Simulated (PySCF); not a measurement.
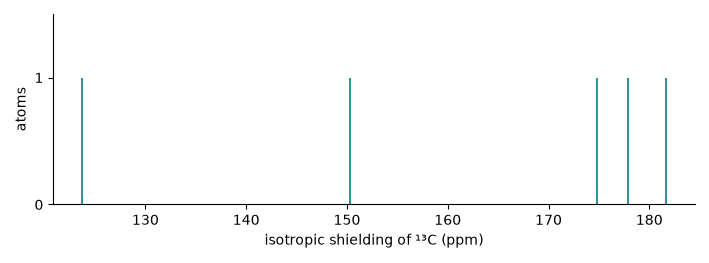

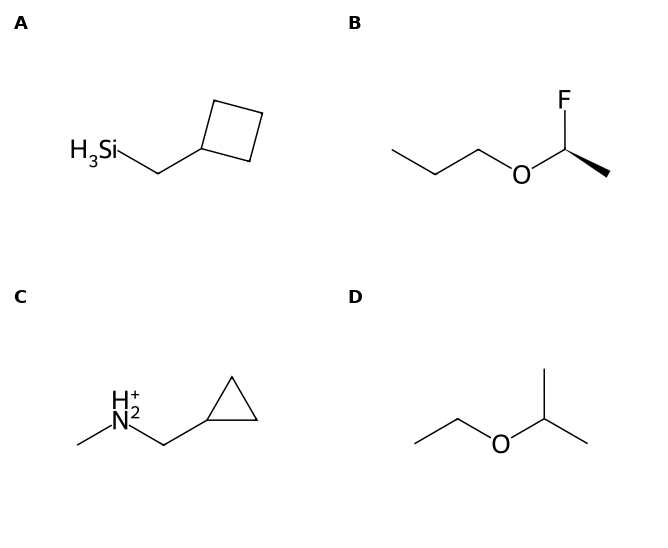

The sticks are computed shieldings of one of the molecules, for one fixed geometry (GFN2-xTB) with near-equal lines merged to their mean. Low shielding means a high chemical shift. Method: GIAO PBE0/pcSseg-1 NMR shielding, non-relativistic, gas phase (PySCF 2.14.0).

> Which molecule gives this pattern?

C, `C[NH2+]CC1CC1`. Its 5 C atoms give lines at 123.7, 150.3, 174.8, 177.8, 181.6 ppm.

Cost: 4 timed runs behind this (PBE0/pcSseg-1 NMR shielding; inputs of 18 atoms) took 16 to 26 s of wall time each, on one thread of various Arm Neoverse and Intel Xeon processors. The hosts were shared, so the times are rough.
